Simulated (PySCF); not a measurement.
**NMR shielding calculation of C8H11FO**

C8H11FO, computed with GIAO B97-2/pcSseg-1 NMR shielding, non-relativistic, IEF-PCM cyclohexane (PySCF 2.14.0).

The geometry comes from this level: GFN2-xTB. Figures and captions count atoms from 1; the log counts them from 0 in places.

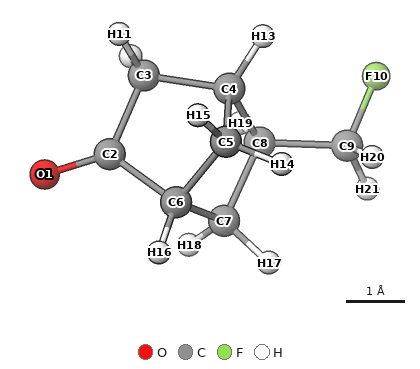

*The structure (ball-and-stick view, seen at a tilt; atoms are numbered from 1 in the order of the input).*

Input file
```
{"job": {"xc": "B97-2", "basis": "pcSseg-1", "solvent": "cyclohexane", "kind": "nmr", "pop": false}, "charge": 0, "multiplicity": 1}
O     -2.918821     0.514321    -1.149466
C     -1.938945     0.363383    -0.474132
C     -1.164115     1.430984     0.276588
C      0.049189     0.653357     0.788626
C     -0.593623    -0.682602     1.167150
C     -1.185075    -0.929278    -0.219454
C      0.064055    -0.825801    -1.116819
C      0.902138     0.278535    -0.438831
C      2.293634    -0.212203    -0.055730
F      3.030478     0.820193     0.473909
H     -1.777662     1.806657     1.097568
H     -0.920503     2.275854    -0.366977
H      0.612261     1.162867     1.568010
H      0.122944    -1.447068     1.460988
H     -1.350873    -0.584611     1.943255
H     -1.771579    -1.830800    -0.375851
H      0.598586    -1.776674    -1.119195
H     -0.196600    -0.579905    -2.145272
H      1.032725     1.145663    -1.091494
H      2.259706    -0.994403     0.708985
H      2.843158    -0.571527    -0.932331
```

The first line tells a small driver script what to run in PySCF; the rest is the geometry in Å.

Launched with:
```bash
OMP_NUM_THREADS=1 python <driver script> task.json out
```

What the program printed
```
coarse grid: 17680 points
cycle   1  E = -486.0982834722  dE =  1.578e+00  |g| = 9.005e-01  |ddm| = 4.138e+00
cycle   2  E = -485.7531369057  dE =  3.451e-01  |g| = 1.635e+00  |ddm| = 2.353e+00
cycle   3  E = -486.2398262303  dE = -4.867e-01  |g| = 2.360e-01  |ddm| = 1.784e+00
cycle   4  E = -486.2509707859  dE = -1.114e-02  |g| = 7.477e-02  |ddm| = 2.506e-01
cycle   5  E = -486.2519900479  dE = -1.019e-03  |g| = 1.455e-02  |ddm| = 6.820e-02
cycle   6  E = -486.2520289946  dE = -3.895e-05  |g| = 5.631e-03  |ddm| = 1.370e-02
cycle   7  E = -486.2520348319  dE = -5.837e-06  |g| = 1.179e-03  |ddm| = 4.858e-03
final grid: 171568 points
cycle   8  E = -486.3189878107  dE = -1.193e-04  |g| = 7.598e-03  |ddm| = 5.971e-02
cycle   9  E = -486.3189718077  dE =  1.600e-05  |g| = 1.222e-02  |ddm| = 1.498e-02
cycle  10  E = -486.3189962162  dE = -2.441e-05  |g| = 1.874e-03  |ddm| = 1.019e-02
cycle  11  E = -486.3189968334  dE = -6.172e-07  |g| = 4.523e-04  |ddm| = 1.597e-03
cycle  12  E = -486.3189968626  dE = -2.912e-08  |g| = 1.230e-04  |ddm| = 3.655e-04
cycle  13  E = -486.3189968658  dE = -3.238e-09  |g| = 2.432e-05  |ddm| = 1.210e-04
cycle  14  E = -486.3189968659  dE = -1.353e-10  |g| = 5.527e-06  |ddm| = 3.202e-05
```

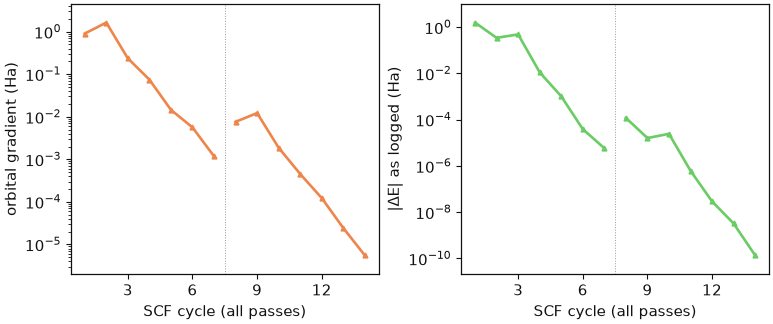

*Convergence of the self-consistent field: orbital gradient and size of the energy change against the SCF cycle. The dotted line marks the change from a coarse to the final integration grid.*

The first 7 cycles use a coarse grid, the final grid takes over at cycle 8, and the field converges after 14 cycles in all.

```
converged SCF energy = -486.3189968659

GIAO shielding tensors (ppm)
atom      isotropic    diamagn.    paramagn.     s11        s22        s33       span
  0 O     -263.606     396.460    -660.066   -791.741   -363.380    364.302   1156.043
  1 C      -32.995     251.520    -284.515   -112.245    -65.631     78.892    191.137
  2 C      139.178     252.253    -113.076    125.066    138.406    154.060     28.994
  3 C      146.647     246.792    -100.145    136.913    146.150    156.879     19.966
  4 C      151.276     249.113     -97.837    139.471    152.388    161.969     22.498
  5 C      133.953     252.141    -118.188    120.174    136.962    144.723     24.549
  6 C      158.037     248.183     -90.146    138.086    161.698    174.326     36.240
  7 C      141.781     247.867    -106.086    132.771    140.235    152.337     19.566
  8 C       98.737     241.464    -142.726     58.369     81.545    156.298     97.929
  9 F      410.142     472.291     -62.149    368.288    407.877    454.263     85.975
 10 H       29.511      29.447       0.064     25.367     26.730     36.437     11.070
 11 H       29.917      30.177      -0.260     25.813     28.423     35.515      9.702
 12 H       29.174      32.030      -2.857     24.510     27.508     35.503     10.993
 13 H       30.295      31.768      -1.473     25.758     28.319     36.807     11.049
 14 H       30.279      31.419      -1.140     26.337     26.785     37.716     11.379
 15 H       29.550      32.045      -2.495     26.084     26.795     35.771      9.687
 16 H       30.734      31.212      -0.478     25.765     29.326     37.111     11.346
 17 H       30.224      30.557      -0.333     25.489     27.377     37.806     12.316
 18 H       29.790      31.814      -2.023     26.090     27.800     35.481      9.392
 19 H       27.368      29.372      -2.004     22.800     29.503     29.801      7.001
 20 H       27.100      27.966      -0.866     21.974     28.498     30.827      8.852
```

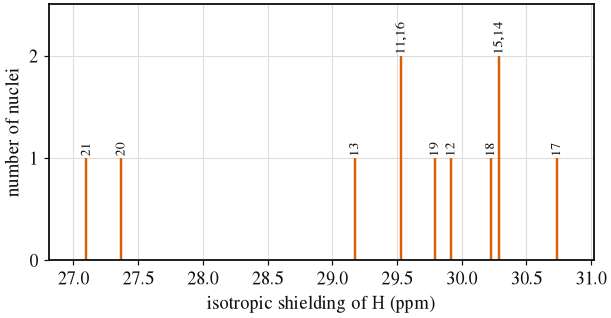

*Isotropic shieldings of the hydrogen nuclei in this fixed geometry, labelled by atom number; shielding grows to the right, so chemical shift grows to the left.*

The least shielded is H21 (27.1 ppm), the most shielded H17 (30.7 ppm).

Summary

| quantity | value |
| --- | --- |
| outcome | converged |
| total energy | −486.318997 hartree |
| HOMO | −6.75 eV |
| LUMO | −0.50 eV |
| dipole moment | 2.66 D |
| isotropic shielding, O | −263.6 ppm |
| isotropic shielding, C | −33.0 to 158.0 ppm |
| isotropic shielding, F | 410.1 ppm |
| isotropic shielding, H | 27.1 to 30.7 ppm |
| hardware | 1 CPU thread, shared host |
| wall time | 40 s |
| peak memory | 1.3 GiB |

Hardware used: one thread of AMD EPYC 7B13. The machine was shared with other jobs.
